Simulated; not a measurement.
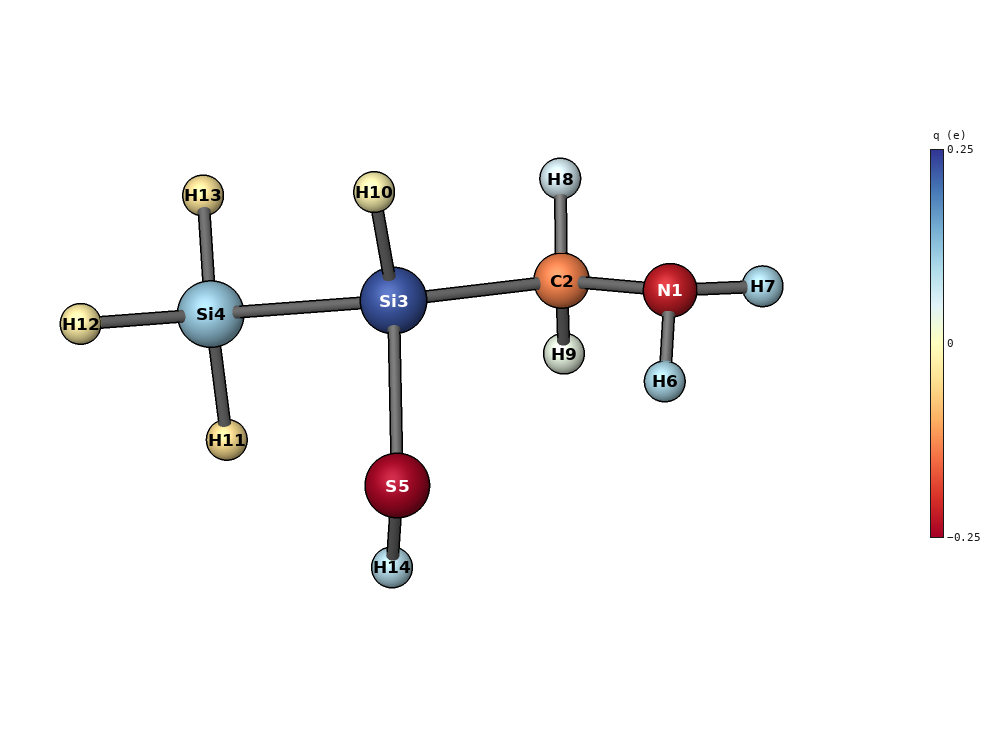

Atoms are coloured by their Mulliken charges. The computed structure is the end point of a PBE-D4/def2-SVP optimisation. No frequency run is at hand to confirm it as a minimum. Method: RKS PBE-D4/def2-SVP.

List the Mulliken charges.

| atom | value (e) |
| --- | --- |
| N1 | −0.22 |
| C2 | −0.13 |
| Si3 | 0.22 |
| Si4 | 0.12 |
| S5 | −0.24 |
| H6 | 0.10 |
| H7 | 0.10 |
| H8 | 0.06 |
| H9 | 0.03 |
| H10 | −0.02 |
| H11 | −0.05 |
| H12 | −0.03 |
| H13 | −0.04 |
| H14 | 0.09 |

Mulliken values depend strongly on the basis set and can even reverse the polarity of a bond.

Run time: the run behind this (14 atoms in its input) took 22 s (wall time) on 2 threads of AMD EPYC 7R13. The host was shared, and the program was a development build.
